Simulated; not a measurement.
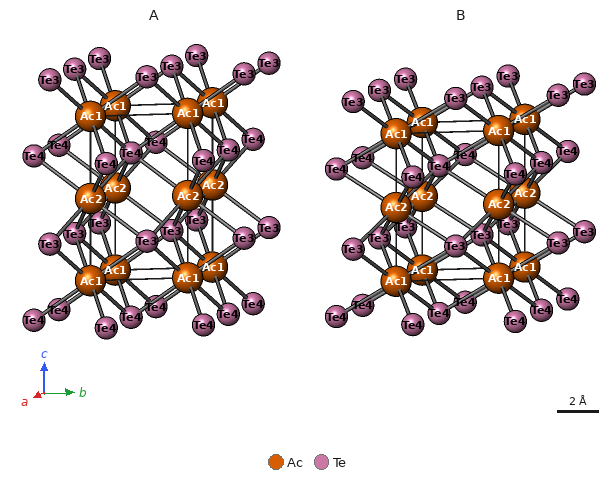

Two geometries of solid AcTe (built on the NiAs type) (coarse preliminary run), drawn at one scale. One is the start of a relaxation, the other its converged end. A ball-and-stick model of the cell of the calculation, seen slightly off an axis.

Theory: DFT PBE, scalar-relativistic, plane waves, PAW. (plane-wave cutoff 600 eV; k-point mesh 4 × 4 × 4; occupations gaussian; smearing width 0.05 eV; no spin polarisation; cell relaxed at fixed volume; force threshold 0.04 eV/Å; at most 40 steps)

Q: Which of the two is the end point?

A: Structure A is the relaxed one. Over 3 accepted moves (4 points after the start) the energy falls by 51.9 meV per atom. All forces vanish by symmetry, so only the cell relaxes. The pressure goes from −3.44 to −4.69 GPa. The SCF was repeated once at an unchanged geometry on a basis and grid sized afresh for the cell, which shifted the energy by less than 0.05 meV per atom at most. The atoms keep their places relative to the cell (all moves are under 0.005 Å). The drawn cell changes at constant volume: a = b 5.297 → 5.020 Å (−5.2 %), c 7.383 → 8.221 Å (+11.3 %). Among the contacts that change: Ac1–Te3 3.572 → 3.553 Å. Among the angles between lasting bonds that change: Ac1–Te3–Ac2 62.2° → 70.7°, Te3–Ac1–Te3 95.7° → 89.9°, Ac1–Te3–Ac1 95.7° → 89.9°. The space group stays P6_3/mmc (No. 194).

Timing: the PBE fixed-volume relaxation behind this (4 atoms in its input) needed 23 s (wall time) on 2 threads of Intel Xeon 6975P-C (Granite Rapids). The command was `dft run input.yaml --threads 2 --pin off --max-ram 3072MiB --backend cpu --events-out ev --progress --plain --runs-dir out`. The host was shared, and the program was a development build.
